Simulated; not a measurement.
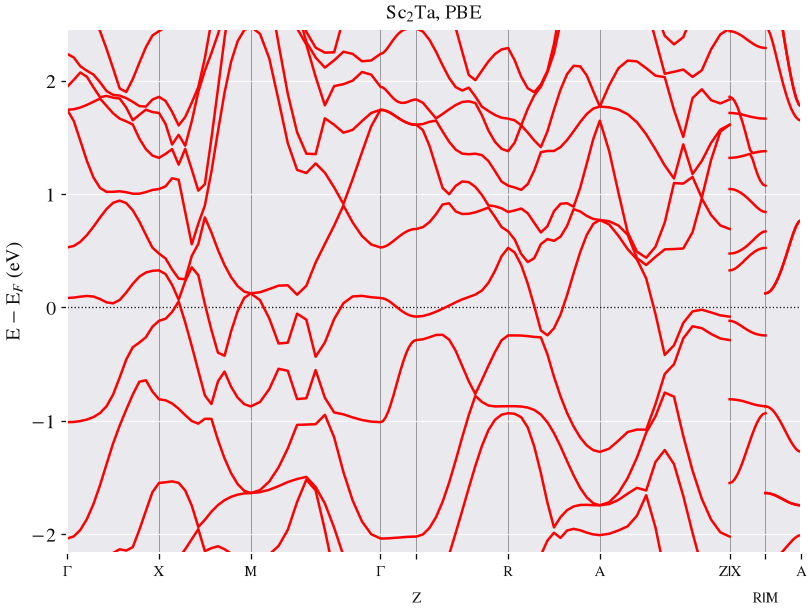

Band structure. Energies are counted from the Fermi level.

**What lattice type does the k path imply?**

A primitive tetragonal lattice: the path Γ–X–M–Γ–Z–R–A–Z|X–R|M–A runs through the special points of its Brillouin zone.

Calculation on Sc₂Ta, space group P4/mmm, 3 atoms in the cell.

Method: DFT PBE, scalar-relativistic, plane waves, PAW, no spin polarisation, 16×16×6 k mesh, 420 eV cutoff, Gaussian smearing of 0.1 eV.

**Metal, semiconductor or insulator?**

A metal: bands cross the Fermi level along this path.

**Which levels at R lie nearest to the Fermi level?**

At R the nearest levels lie 0.25 eV below and 0.52 eV above the Fermi level.

The structure is an invented one, so it need not be a known or stable phase. Spin-orbit coupling is left out, which matters for Ta.

Time and hardware: the PBE single point behind this (3 atoms in its input) took 50 s on one thread of Intel Xeon at 2.7 GHz, with a peak memory of 0.64 GiB. The host was shared, and the program was a development build.
